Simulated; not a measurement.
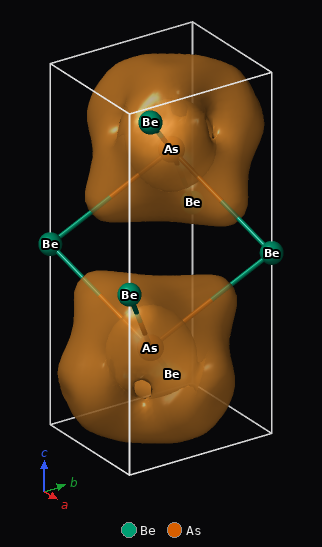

Figure 1: Be₃As₂. Isosurface of the electron localisation function at 0.6 (orange), seen slightly off an axis. Core shells and regions of very low density are left out. Sticks mark near contacts.

Space group P-3m1; a structure generated by program, which may or may not match a known phase.

Level of theory: DFT PBE, scalar-relativistic, plane waves, PAW.

In a PAW calculation such maps are meaningful between the atoms, not at the nuclei.

```cif
data_structure
_symmetry_space_group_name_H-M 'P 1'
_symmetry_Int_Tables_number 1
_cell_length_a 3.6281
_cell_length_b 3.6281
_cell_length_c 6.0150
_cell_angle_alpha 90.000
_cell_angle_beta 90.000
_cell_angle_gamma 120.000
_cell_volume 68.57
loop_
_atom_site_label
_atom_site_type_symbol
_atom_site_fract_x
_atom_site_fract_y
_atom_site_fract_z
_atom_site_occupancy
Be1 Be 0.66667 0.33333 0.89154 1
Be2 Be 0.00000 0.00000 0.50000 1
Be3 Be 0.33333 0.66667 0.10846 1
As1 As 0.33333 0.66667 0.73215 1
As2 As 0.66667 0.33333 0.26785 1
```

> Describe the localisation domains.

At this value the surface marks out two regions wrapped around As (the valence shell of each), counted in one cell of 5 atoms. Regions shared between cells count once.

Values along some short contacts:
Be–As (2.26 Å): the ELF peaks at about 0.75 between the atoms. Be–As (2.30 Å): the ELF peaks at about 0.80 between the atoms.

Time and hardware: the PBE cell relaxation behind this (5 atoms in its input) took 71 s (wall time) on one thread of Arm Neoverse V1, with a peak memory of 0.43 GiB. The command was `dft run input.yaml --threads 1 --pin off --max-ram 2048MiB --backend cpu --events-out ev --progress --plain --runs-dir out`. The host was shared, and the program was a development build.
